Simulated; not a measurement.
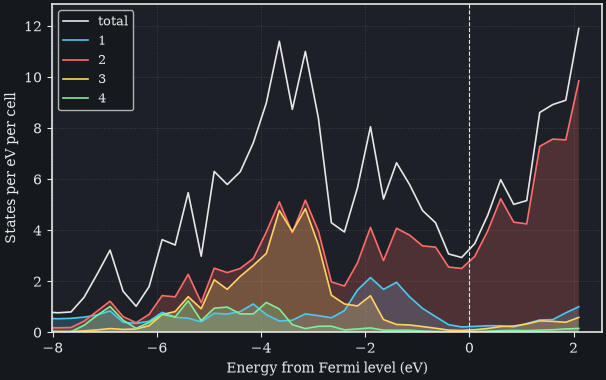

Density of states. Energies are counted from the Fermi level. The partial curves are projected on Löwdin-orthogonalised atomic shells.

Structure: Ti$_{6}$Al$_{2}$PC$_{3}$ (defect cell), 12 atoms in the cell, cell charge −1 e.

DFT with r2SCAN, PAW plane waves, no spin polarisation, 7×7×1 k mesh, 500 eV cutoff, Fermi-Dirac smearing of 0.1 eV.

**The numbered curves are projections. Which is which? The candidates: Al, C, P, Ti.**

1 is Al; 2 is Ti; 3 is C; 4 is P.

**Metal or insulator, and how many states lie at the Fermi level?**

It is a metal. The density of states at the Fermi level is about 3.2 per eV and cell (mean within 0.25 eV), or 0.27 per atom.

The atoms aren't at rest in this cell (largest force 6.5 eV/Å), so the relaxed material can differ. The cell carries a charge of -1 e on a uniform background.

The run behind this (12 atoms in its input) took 49 s of wall time on 2 threads (processor not recorded). The program was a development build.
